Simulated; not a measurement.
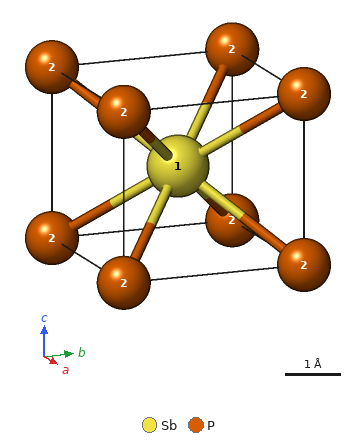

*The structure as given in the input (ball-and-stick view of the cell of the calculation, seen slightly off an axis; atoms are numbered from 1 in the order of the input).*

Geometry relaxation of SbP

- system: SbP (P4/mmm, 2 atoms in the cell)
- method: DFT, r2SCAN, plane waves, PAW, no spin polarisation

The structure was made by swapping elements on the sites of another compound; it need not be a known phase. The run did not end well. Figures and captions count atoms from 1; the log counts them from 0 in places.

### Log
```
The last accepted step is kept in [file] (removed where the run ends without a failure and the disk answers)
Engine: dft, x86_64-unknown-linux-gnu
Pseudopotentials: kind: paw
Pseudopotential: Sb, paw, valence charge 15, recommended cutoff 500 eV (meta_gga), Sb.paw
Pseudopotential: P, paw, valence charge 5, recommended cutoff 500 eV (meta_gga), P.paw
Functional definition: r2SCAN
  parameter k0 = 0.174
  parameter k1 = 0.065
  parameter a1 = 4.9479
  exchange = r2scan_x(k0 = k0, k1 = k1, a1 = a1)
  correlation = r2scan_c
Crystal: 2 atoms, lattice volume = 41.451 Å³
Basis set: ecut = 500 eV, 1059 PW (Γ), exchange–correlation on 108×108×96 points (64 copies of the dense FFT grid, shifted against one another)
Bands: 14, of which v1, the nominal top of the filled ones, is band 10 counted from 1 (9 counted from 0)
Symmetry: 16 space group operations
Space group: P4/mmm (ITA 123), of the structure as read, at distance tolerance 3.5e-5 Å
k-points: 450 of 4608
Non-local potential: Sb, projectors of the file, l = 0: 2, l = 1: 2, l = 2: 2, l = 3: 2
Non-local potential: P, projectors of the file, l = 0: 2, l = 1: 2, l = 2: 2
PAW form: soft (Blöchl's): semilocal exchange-correlation on the pseudo side does not see the compensation charge
PAW frozen core: Sb, regenerated for the run's functional (the file was generated under x = pbe(κ = 0.804, μ = 0.2195149727645171), c = pbe(β = 0.06672455060314922))
PAW frozen core: P, regenerated for the run's functional (the file was generated under x = pbe(κ = 0.804, μ = 0.2195149727645171), c = pbe(β = 0.06672455060314922))
PAW one-centre angular grid: Sb, 590 points (default); XC on 160 Gauss nodes
PAW one-centre angular grid: P, 302 points (default); XC on 160 Gauss nodes
Initial density: superposition of atomic densities (neutral atoms: chi_scale 0, normalization atom), corrected by the library's trained network
Initial wavefunctions: pseudopotential atomic-orbital guess
Functional: x = r2scan, c = r2scan; τ floored in thin density (d = 2e-4 eV/Å³)
SCF iter   1: F=—  HF=-7256.971322 eV  |F-HF|=—  |Δ(HF+E_count)|=         —  Δρ=5.26e-3  dr2=1.14e-2  dr2_τ=1.59e-3  ethr=1.77e-3  ⟨swp⟩=5.1  Hψ=75418  notcnv=0
preconditioner: auto → none  [metal: Δε(μ)=0.019 eV  Ē_g=9.906 eV  σ=0.100 eV  W_gap=0.11  n_scr=6 (ndim 8)  ℏωp=18.2 eV  f_vac=0.000  D(μ)=0.93/eV (n_scr^D=6)  sad-step TF]
Error: did not converge after 1 iterations: dr2 = 1.14e-2 (threshold 1.00e-7), under the density mixer `msr1`, which `scf.mixing.algorithm: auto` chose by the deck's other keys (type `scf.mixing.algorithm: msr1` to keep it); raise `scf.max_iter`, which need not help a stalled SCF, or adjust the mixing (`scf.mixing`) or, under a smearing, its width (`scf.occupations.width`, in either direction: another width is another result); this SCF holds its density and magnetisation to the symmetry operations that it keeps, and cannot end on a state that breaks one of them: if the state sought breaks one, re-run with `crystal.symmetry.detect: false`, without `crystal.symmetry.time_reversal: true`, on a non-collinear deck whose state breaks time reversal, with `crystal.symmetry.time_reversal: false` beside it (there exact exchange or a DFT+U term alone can polarise the run; a magnetic state wants starting moments), where the deck allows it (that run may end on another state, and need not converge either); this run sums exchange and correlation on more points than the dense box has (`basis.xc_grid`), where a deck that converges on the dense box may not converge: try another level (where the key is left out runs that use forces, runs that use the stress, dielectric runs by a finite field, finite-displacement phonons, runs of phonons.displacement_patterns under a GGA or a meta-GGA, phonons by method: dfpt, dielectric runs by the response, runs on support functions, runs on PAW files under a meta-GGA or a hybrid on one, runs at kind: all_electron or under a hybrid on a GGA, runs under a text's formulas of a gradient, and runs on PAW files that evaluate rPW86 or Becke's exchange or LYP's correlation can take a finer level, which can go by the root key accuracy; a number is taken as typed), or, where it is served, `1`, the dense box, on which forces and the stress change with where the atoms sit on the grid; a lower level also moves a field's Born charges, by the response (dielectric, § Limitations, in the input reference) or by a finite field; under a meta-GGA, try another mixer (`scf.mixing.algorithm: anderson` or `broyden`); mind that the stability of the state on which such a run converges can go unchecked at the default of `scf.lower_state_search`; see `basis.xc_grid`, Limitations — the other mixer that `auto` picks from is left to try (`scf.mixing.algorithm: broyden`); it can need more iterations, either can converge an SCF that the other leaves open, and the two can end on different states; the input reference at `scf.mixing.algorithm` says more, and from which start to try it
```

The run was set up as follows.

### Input file
```yaml
crystal:
  lattice:
    - [3.5720095573, 0.0, 0.0]
    - [0.0, 3.5720095573, 0.0]
    - [0.0, 0.0, 3.2487108751]
  atoms:
    - { symbol: Sb, position: [0.5, 0.5, 0.5] }
    - { symbol: P, position: [0.0, 0.0, 0.0] }
basis:
  ecutwfc: 500
kpoints:
  mp_grid: { grid: [16, 16, 18] }
hamiltonian:
  xc: r2scan
scf:
  occupations: { method: gaussian, width: 0.1 }
  max_iter: 1
output:
  forces: true
  eigenvalues: true
  stress: true
relax:
  adjacent_minimum: "off"
  f_tol: 0.01
  max_steps: 80
  cell: { stress_tol: 0.05 }
```

Command:
```bash
dft run input.yaml --threads 1 --pin off --max-ram 2560MiB --backend cpu --events-out ev --progress --plain --runs-dir out
```

### What the run reported

| quantity | value |
| --- | --- |
| outcome | not converged |
| space group (tolerance 0.01 Å) | P4/mmm (123) |
| hardware | 1 thread of AMD EPYC (Zen 5), 24 GiB of memory available, shared host |
| wall time | 4.4 s |
| peak memory | 0.63 GiB |

### What went wrong

This input holds a deliberate fault: too few SCF iterations. The cap is below what the field needs. The run did not converge: “did not converge after 1 iterations: dr2 = 1.14e-2 (threshold 1.00e-7), under the density mixer `msr1`, which `scf.mixing.algorithm: auto` chose by the deck's other keys (type `scf.mixing.algorithm: msr1` to keep it) …” Its last values are not results.
